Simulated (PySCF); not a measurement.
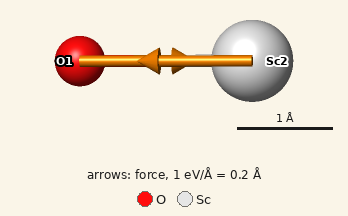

Starting geometry of ScO (multiplicity 2) with the computed forces as orange arrows. Style: ball-and-stick. Shown face on.

The start comes from GFN2-xTB. Its atoms were then displaced at random by about 0.03 Å.

The calculation used PBE0-D3(BJ)/def2-SVP geometry optimisation, gas phase (PySCF). 

Is this structure relaxed? If not, where do the atoms go?

Answer. It isn't relaxed: the largest force vector, on O atoms, is 6.15 eV/Å. The atoms end up moving mostly along the starting forces (cosine between the two patterns 1.00). Over 4 geometry steps the energy falls by 15.7 kcal/mol. The largest moves after the best rigid fit, 0.095 Å, are those of O1 and Sc2. By element the largest moves are Sc 0.095 Å, O 0.095 Å. Some distances before and after: O1–Sc2 1.829 → 1.639 Å. The run took 6.1 s on 1 thread of AMD EPYC 9R45 96-Core Processor, with other jobs on the host.
